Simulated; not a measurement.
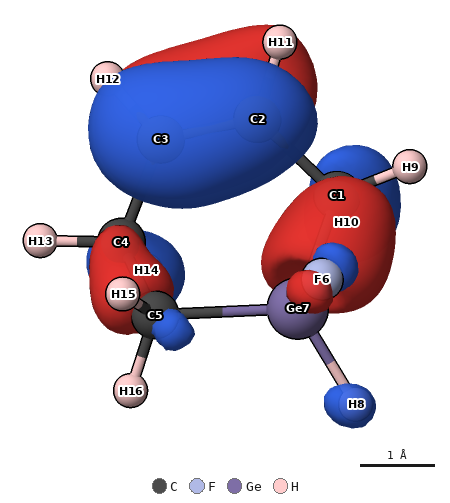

*C5H9FGe. The HOMO at ±0.1 Å⁻³ᐟ² (red and blue are the two phases), seen at a tilt.*

Geometry: r2SCAN-D4/def2-SVP.

Level of theory: isolated molecule in a Gaussian basis; Kohn-Sham density functional theory, functional PBE0.

```xyz
16

C    -1.1117   -1.1647    0.6087
C    -1.5912    0.0755   -0.0914
C    -0.8135    1.1516   -0.3143
C     0.6434    1.2191    0.0753
C     1.4795    0.0662   -0.5247
F     0.3367   -2.4554   -1.6702
Ge    0.6303   -1.6481   -0.1397
H     1.4488   -2.6556    0.6870
H    -1.8261   -1.9972    0.5280
H    -0.9513   -0.9823    1.6894
H    -2.6291    0.0916   -0.4448
H    -1.2485    2.0186   -0.8240
H     1.0720    2.1870   -0.2318
H     0.7352    1.1927    1.1793
H     1.5218    0.1555   -1.6232
H     2.5165    0.0894   -0.1528
```

### What is the character of this orbital?

Its weight (Hirshfeld) is mainly on C3 (about 35 %), C2 (about 30 %), C1 (about 10 %) and Ge7 (about 5 %); π-bonding across C3–C2. Its energy is −7.06 eV.

Run time: the run behind this (16 atoms in its input) took 9.6 s of wall time on 4 threads of Arm Neoverse V1. Command: `dft run input.yaml --threads 4 --pin off --max-ram 7830MiB --events-out events.jsonl --progress --plain --runs-dir runs`. The host was shared, and the program was a development build.
